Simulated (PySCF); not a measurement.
CH₅BCl₃Ga

Input

```
{"job": {"kind": "uv", "xc": "PBE0", "basis": "def2-SVPD", "nstates": 8, "ntriplets": 3}, "charge": 0, "multiplicity": 1}
Cl    -0.595503     1.665225     0.680596
C     -1.587769     0.193440     0.490165
B     -0.582874    -1.024913     0.133557
Cl     0.419770    -0.482005    -1.358622
Ga     1.847641     0.536765     0.185440
Cl     0.726276    -1.057627     1.478875
H     -2.314154     0.398944    -0.294689
H     -2.125870     0.049441     1.425902
H     -1.067218    -2.082634    -0.029278
H      2.110137     2.048556     0.449334
H      3.174989    -0.242520    -0.107404
```

Launched as:

```sh
OMP_NUM_THREADS=1 python probes_run.py task.json out
```

Geometry: GFN2-xTB.

The calculation used PBE0/def2-SVPD, SCF density, gas phase (PySCF).

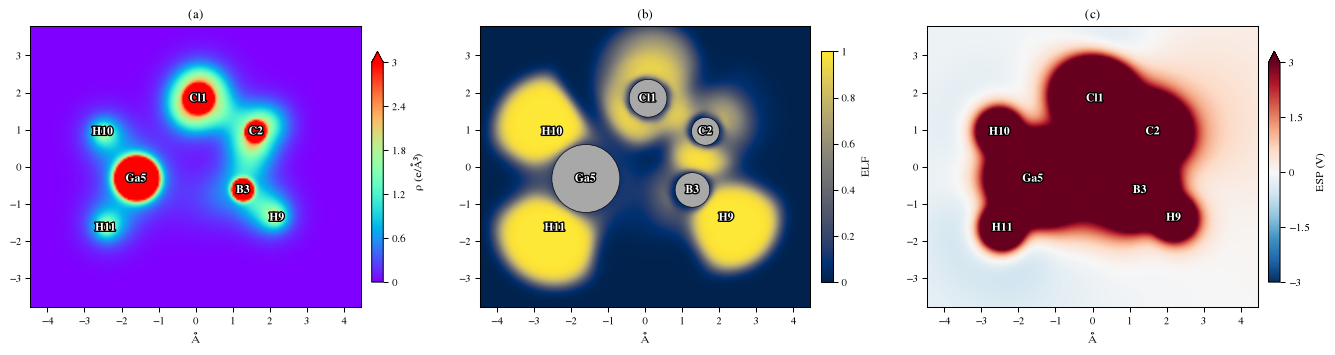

Figure 1. (a) total electron density; (b) electron localisation function; (c) electrostatic potential on the plane of atoms H10, Ga5 and H11. Grey discs cover the atomic cores in the ELF map.

### Describe what can be read from this map.

- The section cuts through Cl, C, B, Ga and H sites.
- C–B (1.62 Å): the density is about 1.3 e/Å³ at the midpoint; the ELF peaks at about 1 between the atoms: localised, covalent bonding.
- C–Cl (1.79 Å): ρ at the midpoint is about 1.3 e/Å³; the ELF peaks at about 0.90 between the atoms; a shared electron pair.
- B–H (1.17 Å): the density is about 1.3 e/Å³ at the midpoint; the ELF climbs to about 1 towards the hydrogen, as it does in any bond to H (a covalent bond by its length).
- Ga–H (1.56 Å): ρ is about 1 e/Å³ halfway; the ELF climbs to about 1 towards the hydrogen.
- The ELF also peaks beside Cl1, away from the bonds: lone-pair regions.
- In this plane, outside the dense part of the molecule, the potential is most negative (−0.6 V) near H11.

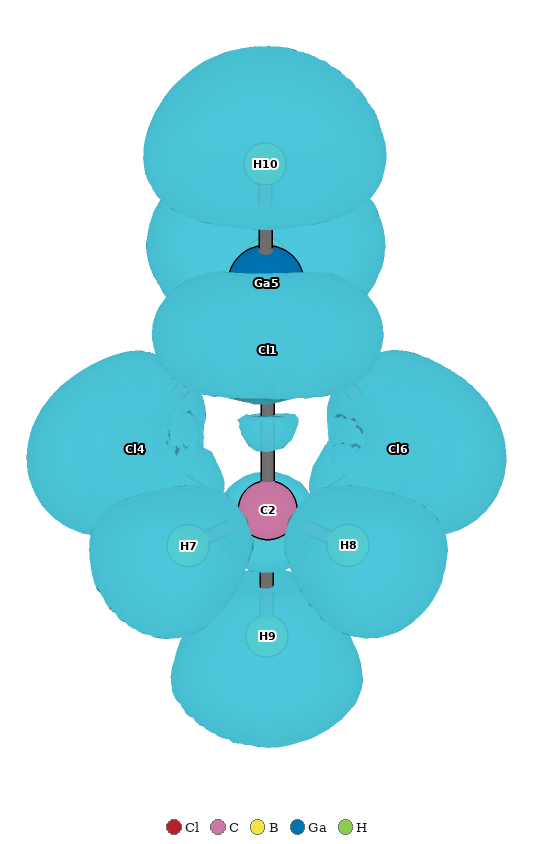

Figure 2. Isosurface of the electron localisation function at 0.8 (cyan), seen at an oblique angle. Core shells and regions of very low density are left out.

### Identify the bonds, lone pairs and shells in this picture.

The surface consists of one region between bonded B–C atoms (shared pairs), one region between bonded C–Cl atoms (shared pairs), five regions around hydrogen nuclei, two regions on Cl in which the atom's valence shell and bonds are merged and one region wrapped around Cl (its valence shell).

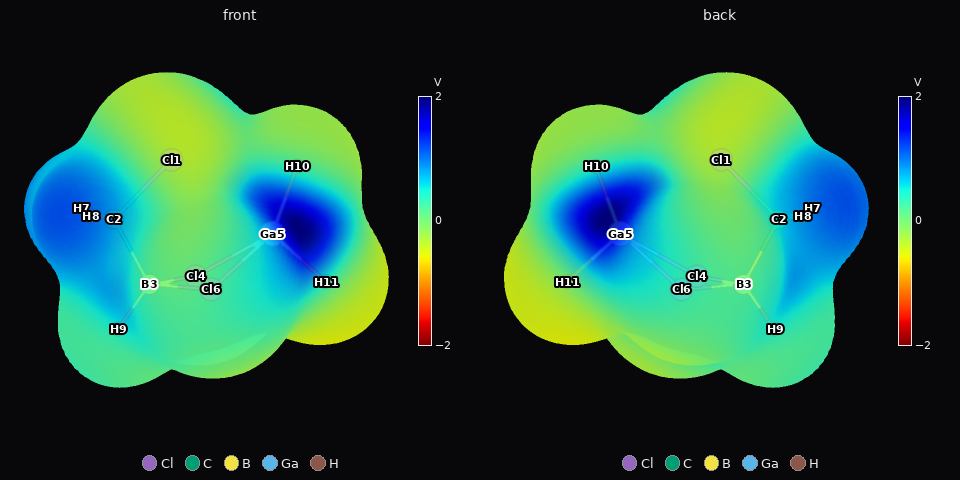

Figure 3. The molecular electrostatic potential painted on the density surface at 0.002 e/bohr³, seen from the front and from behind; red is negative and blue positive.

### Describe the electrostatic potential map.

The most negative region (about −0.6 V) lies over H11, the most positive (about +1.9 V) over Ga5. Cl1 shows a σ-hole: about +0.4 V at the tip opposite its bond, against about −0.1 V on its flanks.

### What dipole moment does the calculation give?

Its dipole moment is 1.58 D.

Timing: the TDDFT PBE0/def2-SVPD run behind this (11 atoms in its input) needed 71 s (wall time) on one thread of Arm Neoverse N1, with a peak memory of 0.85 GiB. The host was shared with other jobs.
